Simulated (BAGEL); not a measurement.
# CH2O− (SMILES [CH2][O-]) at UHF/STO-3G (density fitting with qzvpp-jkfit)

Aim: the vertical ionisation energy of CH2O− at UHF/STO-3G (density fitting with qzvpp-jkfit), from 2 runs. 

Program for the calculation: BAGEL 1.2.2.

### 1 The system as given

The species is CH2O− (4 atoms), meant as a doublet with charge -1. SMILES: `[CH2][O-]`. The shape is that of a GFN2-xTB optimisation.

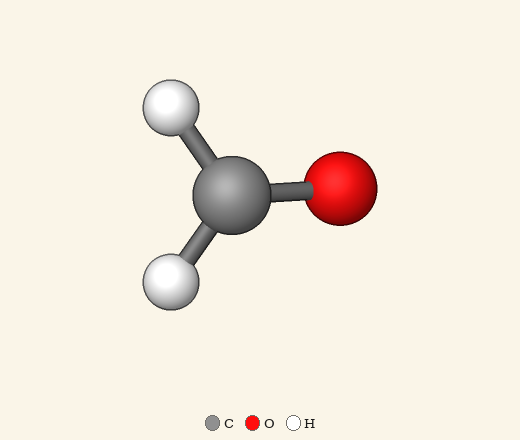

Viewed from a chosen angle; carbon grey, oxygen red, hydrogen white.

### 2 A single-point energy at UHF/STO-3G (density fitting with qzvpp-jkfit)

The input, input.json:

```json
{ "bagel" : [

{
  "title" : "molecule",
  "basis" : "sto-3g",
  "df_basis" : "qzvpp-jkfit",
  "angstrom" : true,
  "geometry" : [
    { "atom" : "C", "xyz" : [    0.036110,   -0.032540,   -0.180550 ] },
    { "atom" : "O", "xyz" : [    1.007360,    0.694860,    0.314680 ] },
    { "atom" : "H", "xyz" : [   -0.979250,    0.436130,   -0.296840 ] },
    { "atom" : "H", "xyz" : [   -0.064230,   -1.098450,    0.162710 ] }
  ]
},
{
  "title" : "uhf",
  "charge" : -1,
  "nopen" : 1
},
{
  "title" : "print",
  "file" : "orbitals.molden",
  "orbitals" : true
}

]}
```

Launch:

```sh
$ BAGEL_NUM_THREADS=1 BAGEL input.json > input.out
```

The log of the run:

```text
* using 1 threads per process

  ===============================================================
  ===============================================================

  *** Geometry ***

  { "atom" : "C", "xyz" : [      0.068238,     -0.061492,     -0.341190 ] },
  { "atom" : "O", "xyz" : [      1.903635,      1.313095,      0.594659 ] },
  { "atom" : "H", "xyz" : [     -1.850514,      0.824166,     -0.560946 ] },
  { "atom" : "H", "xyz" : [     -0.121377,     -2.075770,      0.307477 ] },

  Number of auxiliary basis functions:      188

  Since a DF basis is specified, we compute 2- and 3-index integrals:
    o Being stored without compression. Storage requirement is 0.000 GB

  Number of basis functions:       12
  Number of electrons      :       16

    * METHOD: MOLECULE                             0.02

  *** Open-shell HF ***

  === Nuclear Repulsion ===
    29.3577171145

      * DIIS with orbital gradients will be used.

  === UHF iteration (sto-3g) ===
      0       -112.01694608          0.08049952           0.00
      1       -112.10772547          0.03153878           0.00
      2       -112.11992236          0.01115299           0.00
      3       -112.12297855          0.00612133           0.00
      4       -112.12555427          0.00440576           0.00
      5       -112.12755643          0.00067202           0.00
      6       -112.12760589          0.00027292           0.00
      7       -112.12761955          0.00014678           0.00
      8       -112.12762398          0.00005715           0.00
      9       -112.12762424          0.00001226           0.00
     10       -112.12762433          0.00000709           0.00
     11       -112.12762437          0.00000416           0.00
     12       -112.12762437          0.00000227           0.00
     13       -112.12762437          0.00000111           0.00
     14       -112.12762437          0.00000024           0.00
     15       -112.12762437          0.00000009           0.00
     16       -112.12762437          0.00000004           0.00
     17       -112.12762437          0.00000002           0.00
     18       -112.12762437          0.00000001           0.00
    * SCF iteration converged.

    * S^2 (UHF) is 0.7545

    * Permanent dipole moment:
           (   -0.046543,    -0.103261,    -0.252227) a.u.

    * METHOD: UHF                                  0.05

    * METHOD: PRINT                                0.00

  ===============================================================
```

It took 0.24 s on 1 thread of Arm Neoverse V2, shared host.

### 3 Singlet neutral CH2O

The input, calc.json:

```json
{ "bagel": [

{
  "title": "molecule",
  "basis": "sto-3g",
  "df_basis": "qzvpp-jkfit",
  "angstrom": true,
  "geometry": [
    { "atom": "C", "xyz": [       0.036110,      -0.032540,      -0.180550 ] },
    { "atom": "O", "xyz": [       1.007360,       0.694860,       0.314680 ] },
    { "atom": "H", "xyz": [      -0.979250,       0.436130,      -0.296840 ] },
    { "atom": "H", "xyz": [      -0.064230,      -1.098450,       0.162710 ] }
  ]
},

{ "title": "hf" },

{ "title": "print", "file": "orbitals.molden", "orbitals": true }

]}
```

Launch:

```sh
$ BAGEL_NUM_THREADS=1 BAGEL calc.json > calc.out
```

The log of the run:

```text
* using 1 threads per process

  ===============================================================
  ===============================================================

  *** Geometry ***

  { "atom" : "C", "xyz" : [      0.068238,     -0.061492,     -0.341190 ] },
  { "atom" : "O", "xyz" : [      1.903635,      1.313095,      0.594659 ] },
  { "atom" : "H", "xyz" : [     -1.850514,      0.824166,     -0.560946 ] },
  { "atom" : "H", "xyz" : [     -0.121377,     -2.075770,      0.307477 ] },

  Number of auxiliary basis functions:      188

  Since a DF basis is specified, we compute 2- and 3-index integrals:
    o Being stored without compression. Storage requirement is 0.000 GB

  Number of basis functions:       12
  Number of electrons      :       16

    * METHOD: MOLECULE                             0.02

  *** RHF ***

  === Nuclear Repulsion ===
    29.3577171145

      * DIIS with orbital gradients will be used.

  === RHF iteration (sto-3g) ===
      0       -112.15667180          0.06418872           0.00
      1       -112.21654155          0.05821284           0.00
      2       -112.31933591          0.00429062           0.00
      3       -112.32118831          0.00159221           0.00
      4       -112.32149313          0.00061385           0.00
      5       -112.32152427          0.00009632           0.00
      6       -112.32152496          0.00001251           0.00
      7       -112.32152498          0.00000662           0.00
      8       -112.32152498          0.00000131           0.00
      9       -112.32152498          0.00000035           0.00
     10       -112.32152498          0.00000006           0.00
     11       -112.32152498          0.00000001           0.00
    * SCF iteration converged.

    * Permanent dipole moment:
           (    0.494170,     0.327271,     0.108949) a.u.

    * METHOD: HF                                   0.03

    * METHOD: PRINT                                0.00

  ===============================================================
```

Run time: 0.22 s. Hardware: 1 thread of Arm Neoverse V2, shared host.

### 4 Results

Level: UHF/STO-3G (density fitting with qzvpp-jkfit).

```
                                           quantity          value
                        doublet CH2O−: total energy  -112.12762 Eh
                                doublet CH2O−: ⟨S²⟩          0.754
                 singlet neutral CH2O: total energy  -112.32152 Eh
                singlet neutral CH2O: dipole moment         1.53 D
                  singlet neutral CH2O: HOMO energy       -9.73 eV
                  singlet neutral CH2O: LUMO energy        6.20 eV
                singlet neutral CH2O: HOMO–LUMO gap       15.93 eV
vertical detachment energy (to the singlet neutral)      -5.276 eV
```

The species is unbound against losing an electron at this level, by 5.28 eV (−122 kcal/mol); missing correlation or diffuse functions can give that sign where the real anion is bound. In a minimal basis such a difference can be off by several eV, whatever the method.
